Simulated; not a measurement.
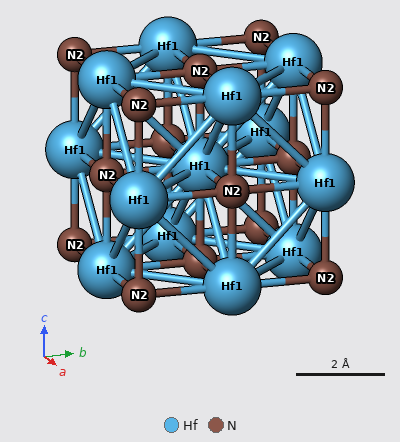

**Figure 1.** The structure (ball-and-stick view of the cell 4 times as large as that of the calculation, set on its symmetry axes, seen slightly off an axis; atoms are numbered from 1 in the order of the input).

**Single-point calculation, with input and output: HfN**

HfN (Fm-3m, 2 atoms in the cell), computed with DFT, revPBE, plane waves, PAW, spin-orbit coupling.

The structure was built on a prototype by a generator; it need not be a known phase. Figures and captions count atoms from 1; the log counts them from 0 in places.

### What the program printed
```
Engine: dft, x86_64-unknown-linux-gnu
Pseudopotentials: kind: paw_fr
Pseudopotential: Hf, paw_fr, valence charge 26, recommended cutoff 420 eV (normal), Hf.paw#standard-fr
Pseudopotential: N, paw_fr, valence charge 5, recommended cutoff 420 eV (normal), N.paw#standard-fr
Functional definition: revPBE
  parameter kappa = 1.245
  parameter beta = 0.06672455060314922
  exchange = pbe_x(kappa = kappa, mu = beta*pi^2/3)
  correlation = pbe_c(beta = beta)
non-collinear run that drives no moment, with spin-orbit: no starting moment large enough to seed its density (crystal.atoms[].spin), no starting occupations that ask for one, no magnetisation constraint and no magnetic field, so the semilocal B_xc is pinned to zero
Crystal: 2 atoms, lattice volume = 23.056 Å³
Basis set: ecut = 420 eV, 459 PW (Γ), exchange–correlation on 48×48×48 points (8 copies of the dense FFT grid, shifted against one another)
Bands: 40, of which v1, the nominal top of the filled ones, is band 31 counted from 1 (30 counted from 0)
Symmetry: 48 space group operations + 48 with time reversal
Magnetic group: BNS 225.117 (UNI 1619), of the structure as read, at distance tolerance 2.8e-5 Å
k-points: 47 of 1000
Projection manifold: j_resolved (fully-relativistic pseudo-atomic orbitals)
Non-local potential: Hf, projectors of the file, l = 0: 3, l = 1: 4, l = 2: 4, l = 3: 6
Non-local potential: N, projectors of the file, l = 0: 2, l = 1: 4, l = 2: 2
PAW form: soft (Blöchl's): semilocal exchange-correlation on the pseudo side does not see the compensation charge
PAW frozen core: Hf, regenerated for the run's functional, and the local potential with it (the file was generated under x = pbe(κ = 0.804, μ = 0.2195149727645171), c = pbe(β = 0.06672455060314922))
PAW frozen core: N, regenerated for the run's functional, and the local potential with it (the file was generated under x = pbe(κ = 0.804, μ = 0.2195149727645171), c = pbe(β = 0.06672455060314922))
PAW one-centre angular grid: Hf, 590 points (default); XC on 64 Gauss nodes
PAW one-centre angular grid: N, 110 points (default); XC on 64 Gauss nodes
Initial density: superposition of atomic densities (chi_scale 0.1, normalization cell, long waves kept (reshape's long-wave potential 0.00 eV rms))
Initial wavefunctions: pseudopotential atomic-orbital guess
Functional: x = revpbe(κ = 1.245, μ = 0.2195149727645171), c = pbe(β = 0.06672455060314922)
SCF iter   1: F=—  HF=-16137.100040 eV  |F-HF|=—  |Δ(HF+E_count)|=         —  Δρ=4.95e-2  dr2=3.17e-1  dr2_m=0.00e0 (ungated)  ethr=3.10e-3  |M|=0.00e0 ∫|m|=0.00e0 μB  |m|>n=0.0e0 m-floor=0.0e0 τ_xc=0.0e0  β_m=0.30  ⟨swp⟩=5.6  Hψ=3783  notcnv=0
preconditioner: auto → none  [insulator: Δε(μ)=0.060 eV  Ē_g=19.124 eV  σ=0.050 eV  W_gap=0.60  n_scr=14 (ndim 8)  ℏωp=41.6 eV  f_vac=0.000  D(μ)=0.94/eV (n_scr^D=8)  ε∞_Penn≈5.7]
SCF iter   2: F=—  HF=-16137.071652 eV  |F-HF|=—  |Δ(HF+E_count)|=   2.84e-2  Δρ=3.44e-2  dr2=8.18e-2  dr2_m=0.00e0 (ungated)  ethr=1.02e-3  |M|=0.00e0 ∫|m|=0.00e0 μB  |m|>n=0.0e0 m-floor=0.0e0 τ_xc=0.0e0  β_m=0.39  ⟨swp⟩=2.0  Hψ=1296  notcnv=0  defer=140
SCF iter   3: F=—  HF=-16137.082156 eV  |F-HF|=—  |Δ(HF+E_count)|=   1.05e-2  Δρ=1.62e-2  dr2=2.48e-2  dr2_m=0.00e0 (ungated)  ethr=2.64e-4  |M|=0.00e0 ∫|m|=0.00e0 μB  |m|>n=0.0e0 m-floor=0.0e0 τ_xc=0.0e0  β_m=0.45  ⟨swp⟩=2.0  Hψ=1078  notcnv=0  defer=148
SCF iter   4: F=—  HF=-16137.085349 eV  |F-HF|=—  |Δ(HF+E_count)|=   3.19e-3  Δρ=1.42e-3  dr2=2.26e-4  dr2_m=0.00e0 (ungated)  ethr=8.00e-5  |M|=0.00e0 ∫|m|=0.00e0 μB  |m|>n=0.0e0 m-floor=0.0e0 τ_xc=0.0e0  β_m=0.42  ⟨swp⟩=2.4  Hψ=1697  notcnv=0  defer=148
SCF iter   5: F=—  HF=-16137.085314 eV  |F-HF|=—  |Δ(HF+E_count)|=   3.53e-5  Δρ=4.88e-4  dr2=2.03e-5  dr2_m=0.00e0 (ungated)  ethr=7.28e-7  |M|=0.00e0 ∫|m|=0.00e0 μB  |m|>n=0.0e0 m-floor=0.0e0 τ_xc=0.0e0  β_m=0.62  ⟨swp⟩=2.1  Hψ=1620  notcnv=0  defer=148
SCF iter   6: F=—  HF=-16137.085325 eV  |F-HF|=—  |Δ(HF+E_count)|=   1.19e-5  Δρ=6.60e-5  dr2=5.29e-7  dr2_m=0.00e0 (ungated)  ethr=6.53e-8  |M|=0.00e0 ∫|m|=0.00e0 μB  |m|>n=0.0e0 m-floor=0.0e0 τ_xc=0.0e0  β_m=0.75  ⟨swp⟩=2.1  Hψ=1454  notcnv=0  defer=148
SCF iter   7: F=-16137.085325 eV  HF=-16137.085325 eV  |F-HF|=1.82e-9  |Δ(HF+E_count)|=   1.18e-7  Δρ=6.97e-6  dr2=4.20e-9  dr2_m=0.00e0 (ungated)  ethr=3.23e-10  |M|=0.00e0 ∫|m|=0.00e0 μB  |m|>n=0.0e0 m-floor=0.0e0 τ_xc=0.0e0  ⟨swp⟩=13.5  Hψ=8490  notcnv=0
SCF 1 converged in 7 iterations: F = -16137.085325 eV  dr2 = 4.20e-9
  greatest PAW one-centre occupation: 0.998 electrons in one spin orbital (limit 2), on the Hf atom at site 0 (counted from 0), in its partial waves of l = 0
SCF converged after 7 iterations
Magnetization: |M| = 0.0000 μB,  M = (+0.0000, +0.0000, +0.0000) μB
Absolute magnetization: 0.0000 μB (∫|m|)
  site 0: m = (+0.0000, +0.0000, +0.0000) μB, |m| = 0.0000 μB  (R = 0.93 Å)
  site 1: m = (+0.0000, +0.0000, +0.0000) μB, |m| = 0.0000 μB  (R = 0.93 Å)
Free energy (F): -16137.085325 eV
Harris-Foulkes:  -16137.085325 eV  (|F-HF|=1.82e-9)
Internal energy: -16137.084640 eV  (E = F + TS)
E sigma→0 (E₀):  -16137.084982 eV
Entropy (-TS):   -0.000686 eV (-0.343 meV/atom)
Fermi energy:    24.037809 eV
--- Per-component energies (eV) ---
  E_band       = 184.265588
  E_kinetic    = 557.755062
  E_local      = -4717.575530  (includes V_loc(G=0)·N_el)
  E_nonlocal   = -1201.589407
  E_hartree    = 2242.341038
  E_xc         = -361.959309
  E_vxc        = -345.083221  (∫ρ·V_xc dr)
  E_paw        = -7082.640765  (= ΣΔE_a)
  E_vpaw       = 1406.078338  (= ΣTr[D̂ρ^β])
  E_aug_tail   = 0.000096  (compensation charges beyond the density's cutoff)
  E_ewald      = -5573.272852
  E_core_change = -0.142974  (= ΣΔE_core)
  E_smearing   = -0.000686  (= −TS)
  E_closure    = -0.000000  (closes the sum)
  Σ components = -16137.085325   (vs F -16137.085325, Δ=0.00e0)
--- Forces (eV/Å), atoms counted from 1 ---
  atom   1  Hf     0.00000000     0.00000000    -0.00000000
  atom   2  N     -0.00000000     0.00000000     0.00000000
  max |Σ_I F_I| component: 9.14e-29 eV/Å
--- Stress (GPa, compression-positive) ---
        8.435382       0.000000       0.000000
        0.000000       8.435382       0.000000
       -0.000000       0.000000       8.435382
  P = ⅓ Tr σ = 8.4354 GPa (84.354 kbar)
--- Band table (eV; the first three rows and the last of 47) ---
  k-point 0: bands = ["-38.6715", "-38.6715", "-12.8213", "-12.8213", "-4.9804", "-4.9804", "-4.9804", "-4.9804", "6.3952", "6.3952", "10.4979", "10.4979", "10.4979", "10.4979", "10.5336", "10.5336", "12.1648", "12.1648", "12.2591", "12.2591", "12.2687", "12.2687", "12.2687", "12.2687", "20.9115", "20.9115", "21.0775", "21.0775", "21.0775", "21.0775", "23.5298", "23.5298", "23.5298", "23.5298", "23.8309", "23.8309", "25.7272", "25.7272", "25.9973", "25.9973"]
  k-point 1: bands = ["-38.6657", "-38.6657", "-12.8428", "-12.8428", "-5.0716", "-5.0716", "-4.9901", "-4.9901", "6.6201", "6.6201", "10.5002", "10.5002", "10.5010", "10.5010", "10.5334", "10.5334", "12.1720", "12.1720", "12.2593", "12.2593", "12.2672", "12.2672", "12.2681", "12.2681", "20.0867", "20.0867", "20.4463", "20.4463", "20.4941", "20.4941", "23.7876", "23.7876", "23.8912", "23.8912", "24.1221", "24.1221", "26.4291", "26.4291", "26.7225", "26.7225"]
  k-point 2: bands = ["-38.6503", "-38.6503", "-12.8994", "-12.8994", "-5.2978", "-5.2978", "-5.0154", "-5.0154", "7.2167", "7.2167", "10.5069", "10.5069", "10.5137", "10.5137", "10.5331", "10.5331", "12.1944", "12.1944", "12.2579", "12.2579", "12.2646", "12.2646", "12.2722", "12.2722", "18.4192", "18.4192", "19.4487", "19.4487", "19.4520", "19.4520", "24.2274", "24.2274", "24.7350", "24.7350", "24.8777", "24.8777", "27.8681", "27.8681", "28.3663", "28.3663"]
  k-point 46: bands = ["-38.5896", "-38.5896", "-13.1039", "-13.1039", "-5.6805", "-5.6805", "-5.4821", "-5.4821", "7.9712", "7.9712", "10.5199", "10.5199", "10.5329", "10.5329", "10.5471", "10.5471", "12.2367", "12.2367", "12.2674", "12.2674", "12.2743", "12.2743", "12.2922", "12.2922", "17.9957", "17.9957", "18.2376", "18.2376", "18.7995", "18.7995", "23.9620", "23.9620", "26.3019", "26.3019", "29.1713", "29.1713", "29.7430", "29.7430", "30.3209", "30.3209"]
```

### File v_z.tsv
```
# z_ang	v_es[eV]	v_tot[eV]	b_x[eV]	b_y[eV]	b_z[eV]
# format = dft-planar-average/11
# xc	revpbe
# density_cutoff_ev	1680
# datasets	Hf=:simpson_from_first_knot:soft:shift=304685	N=:simpson_from_first_knot:soft:shift=132066
# lattice	0.000000000	2.259002614	2.259002614
# lattice	2.259002614	0.000000000	2.259002614
# lattice	2.259002614	2.259002614	0.000000000
# sites	2
# site	72	2.259002614	2.259002614	2.259002614
# site	7	0.000000000	0.000000000	0.000000000
0.000000	1.412251e1	1.756055e0	0.000000e0	0.000000e0	0.000000e0
0.133113	1.426850e1	1.940386e0	0.000000e0	0.000000e0	0.000000e0
0.266226	1.464997e1	2.393385e0	0.000000e0	0.000000e0	0.000000e0
0.399339	1.508741e1	2.867843e0	0.000000e0	0.000000e0	0.000000e0
0.532452	1.528219e1	3.037809e0	0.000000e0	0.000000e0	0.000000e0
0.665565	1.500318e1	2.668715e0	0.000000e0	0.000000e0	0.000000e0
0.798678	1.418230e1	1.690475e0	0.000000e0	0.000000e0	0.000000e0
0.931791	1.290480e1	1.636059e-1	0.000000e0	0.000000e0	0.000000e0
1.064904	1.151284e1	-1.606354e0	0.000000e0	0.000000e0	0.000000e0
1.198017	1.039218e1	-3.201195e0	0.000000e0	0.000000e0	0.000000e0
1.331130	9.631438e0	-4.416779e0	0.000000e0	0.000000e0	0.000000e0
1.464243	9.195634e0	-5.172856e0	0.000000e0	0.000000e0	0.000000e0
1.597356	9.056325e0	-5.427213e0	0.000000e0	0.000000e0	0.000000e0
1.730469	9.195634e0	-5.172856e0	0.000000e0	0.000000e0	0.000000e0
1.863582	9.631438e0	-4.416779e0	0.000000e0	0.000000e0	0.000000e0
1.996695	1.039218e1	-3.201195e0	0.000000e0	0.000000e0	0.000000e0
2.129808	1.151284e1	-1.606354e0	0.000000e0	0.000000e0	0.000000e0
2.262921	1.290480e1	1.636059e-1	0.000000e0	0.000000e0	0.000000e0
2.396034	1.418230e1	1.690475e0	0.000000e0	0.000000e0	0.000000e0
2.529147	1.500318e1	2.668715e0	0.000000e0	0.000000e0	0.000000e0
2.662260	1.528219e1	3.037809e0	0.000000e0	0.000000e0	0.000000e0
2.795373	1.508741e1	2.867843e0	0.000000e0	0.000000e0	0.000000e0
2.928486	1.464997e1	2.393385e0	0.000000e0	0.000000e0	0.000000e0
3.061599	1.426850e1	1.940386e0	0.000000e0	0.000000e0	0.000000e0
```

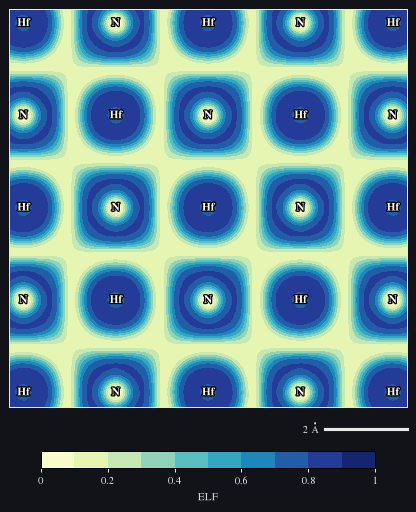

**Figure 2.** ELF on the (001) plane of the conventional cell. Hf–N (2.26 Å): the ELF is about 0.15 at the midpoint (no shared pair; the contact is polar). Hf–Hf (3.19 Å): the ELF is about 0.15 at the midpoint (no localised pair between them). The strong features right at Hf lie inside the PAW spheres (semicore, d or f shells) and say nothing about bonding. The fields are those of the smooth PAW valence density.

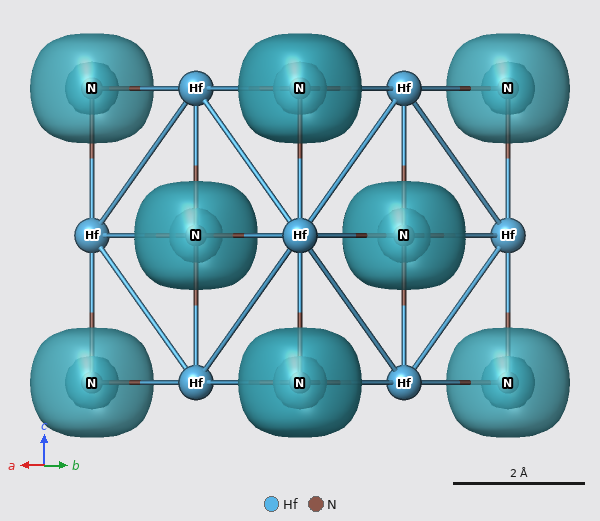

**Figure 3.** Isosurface of the electron localisation function at 0.65 (cyan), seen along [110]. Only the valence region is drawn (cores and ρ < 0.01 e/Å³ removed). Sticks mark near contacts. The outline is the cell set on symmetry axes. Values along the shortest contacts: Hf–N (2.26 Å): the ELF is about 0.15 at the midpoint (no shared pair; the contact is polar). Hf–Hf (3.19 Å): the ELF is about 0.15 at the midpoint (no localised pair between them).

The run was set up as follows.

### The input
```yaml
crystal:
  lattice:
    - [0.0, 2.2590026142, 2.2590026142]
    - [2.2590026142, 0.0, 2.2590026142]
    - [2.2590026142, 2.2590026142, 0.0]
  atoms:
    - { symbol: Hf, position: [0.5, 0.5, 0.5] }
    - { symbol: "N", position: [0.0, 0.0, 0.0] }
basis:
  ecutwfc: 420
  ecutrho_ratio: 4
kpoints:
  mp_grid: { grid: [10, 10, 10] }
hamiltonian:
  xc: revpbe
scf:
  occupations: { method: gaussian, width: 0.05 }
output:
  forces: true
  stress: true
  write_density: true
  write_potential: true
  elf: true
  volumetric_format: npy
magnetization:
  noncollinear: true
  spin_orbit: true
```

Command:
```bash
dft run input.yaml --threads 4 --pin off --max-ram 9216MiB --backend cpu --events-out ev --progress --plain --runs-dir out
```

### Results in brief

- outcome: converged
- space group (tolerance 0.01 Å): Fm-3m (225)
- electrons treated: 31
- free energy: −16137.0853 eV
- Fermi energy: 24.038 eV
- net moment of the cell: 0.00 μB
- integrated absolute moment: 0.00 μB
- pressure: 8.44 GPa
- largest force (length of the vector): under 0.001 eV/Å
- hardware: 4 threads of Intel Xeon @ 2.50GHz (Skylake/Cascade Lake), 189 GiB of memory available, shared host
- wall time: 6.5 s (CPU time 20 s)
- peak memory: 0.55 GiB

### Notes

Settings chosen away from the usual ones: hamiltonian.xc = "revpbe". The cell is under a pressure of 8.4 GPa at this level, so it is not at its equilibrium volume.
